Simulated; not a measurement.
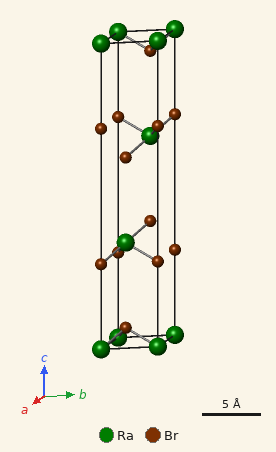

Solid RaBr2 (built on the CdCl2 type), before the relaxation. A ball-and-stick model of the conventional cell (3 times the calculation's cell), seen slightly off an axis. Lengths and directions refer to the drawn axes.

Case: volume × 1.020.

These are results of an electronic-structure code, DFT PBEsol, scalar-relativistic, plane waves, PAW, not measurements.

The input:
```yaml
crystal:
  lattice:
    - [2.5457278342, 1.4697766504, 9.1226392981]
    - [-2.5457278342, 1.4697766504, 9.1226392981]
    - [0.0, -2.9395533008, 9.1226392981]
  atoms:
    - { symbol: Ra, position: [0.0, 0.0, 0.0] }
    - { symbol: Br, position: [0.2784081649, 0.2784081649, 0.2784081649] }
    - { symbol: Br, position: [0.7215918351, 0.7215918351, 0.7215918351] }
basis:
  ecutwfc: 600
  ecutrho_ratio: 5
kpoints:
  mp_grid: { grid: [6, 6, 6] }
hamiltonian:
  xc: pbesol
scf:
  occupations: { method: gaussian, width: 0.05 }
output:
  forces: true
  stress: true
  eigenvalues: true
relax:
  f_tol: 0.01
  max_steps: 40
  cell: { stress_tol: 0.1, fix: [volume] }
```

Command:
```bash
dft run input.yaml --threads 4 --pin off --max-ram 4096MiB --backend cpu --events-out ev --progress --plain --runs-dir out
```

Q: What does the optimiser find from here?

A: After 2 accepted moves (3 points after the start) the energy has fallen by 0.9 meV per atom. Largest force component: 0.063 eV/Å at the start, 0.0069 eV/Å at the end. The pressure goes from −0.27 to −0.04 GPa. At 1 point the geometry stayed and the basis and grid were re-selected for the new cell (energy shift of less than 0.05 meV per atom at most each time). The largest moves relative to the cell, 0.032 Å, are those of Br2 and Br3. Br3 goes along −c. Ra stays in place. The drawn cell changes at constant volume: a = b 5.091 → 5.075 Å (−0.3 %), c 27.368 → 27.547 Å (+0.7 %). Among the contacts that change: Ra1–Br2 3.302 → 3.283 Å. The space group stays R-3m (No. 166).

Step by step:

```csv
step,"E − E(0), meV/atom","largest force component, eV/Å","pressure, GPa",note
0,0.00,0.0631,-0.27,
1,-0.79,0.0132,-0.12,
2,-0.93,0.0069,-0.04,
3,-0.93,0.0069,-0.04,"same geometry, new basis"
```

The structure at the end:

```
Ra Br
1.0
     2.53746    1.46500    9.18218
    -2.53746    1.46500    9.18218
     0.00000   -2.93001    9.18218
Ra Br
1 2
Direct
  0.00000 0.00000 0.00000
  0.27958 0.27958 0.27958
  0.72042 0.72042 0.72042
```

A run of the PBEsol fixed-volume relaxation behind this (3 atoms in its input) needed 19 s (wall time) on 4 threads of Intel Xeon Platinum 8175M (Skylake/Cascade Lake), with a peak memory of 1.1 GiB. The host was shared, and the program was a development build.
